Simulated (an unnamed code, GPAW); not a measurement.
# Polarising Te/Al(100) with a field along the normal

The dipole of the cell at several fields, atoms fixed. What does the strongest field give, and what length does the slope stand for?

Set-up. GPAW 26.7.0, plane waves (400 eV), PAW setups, PBE, 11×11 mesh, a dipole layer in the vacuum; geometry relaxed without an applied field with the unnamed code. The cell's area is 8.20 Å², and e/ε0 = 180.95 V Å.

The runs, one held back:

```tsv
field (V/Å)	dipole (e Å)
−0.2	−0.1278
−0.1	−0.0710
−0.05	−0.0426
0.05	0.0143
0.1	0.0428
0.2	0.0997
0.3	?
```

**Question.** What is the dipole at 0.3 V/Å?

A: A line through the 6 points has the slope α = 0.569 e Å per V/Å and the intercept p₀ = −0.0141 e Å (r.m.s. residual 4.3e−05). At 0.3 V/Å it gives p = −0.0141 + 0.569 × 0.3 = 0.1565 e Å; the run gives 0.1567 e Å, so the response stays linear to 0.1 % of the induced part. Dividing by ε0 and the area: α/(ε0 A) = 0.569 × 180.95 / 8.20 = 12.55 Å, against 9.33 Å between the outer nuclei.

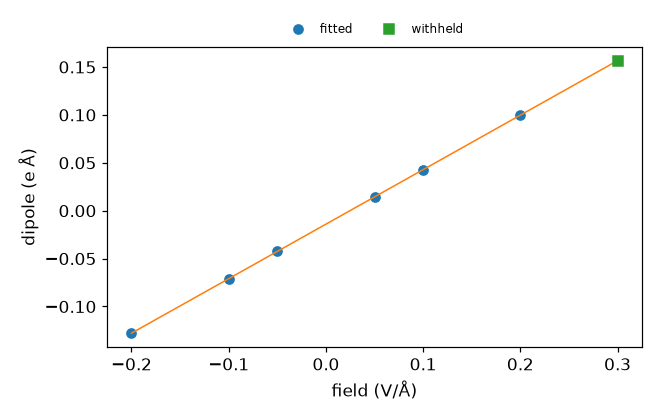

The line and the withheld run.

Caveats: This is the electronic response alone; ions that move would add to it in polar layers. No run was spin-polarised, so magnetic states weren't tested. Spin-orbit coupling is left out, which matters for the heavier atoms here.

Measured cost of this study's runs, whether or not they are used above (PBE, Al4Te, 5 atoms), on shared hosts:

| program | run | k-mesh | cutoff | hardware | runs | wall time |
| --- | --- | --- | --- | --- | --- | --- |
| unnamed code | relaxation of atoms | 11×11×1 | 420 eV | 4 threads of Intel Xeon 6975P-C (Granite Rapids) | 1 | 10 s |

[Logs are printed without paths, hosts, clocks, repeated set-up lines and the standing remarks that a program may print on its own settings, such as how far it seeks lower states.]
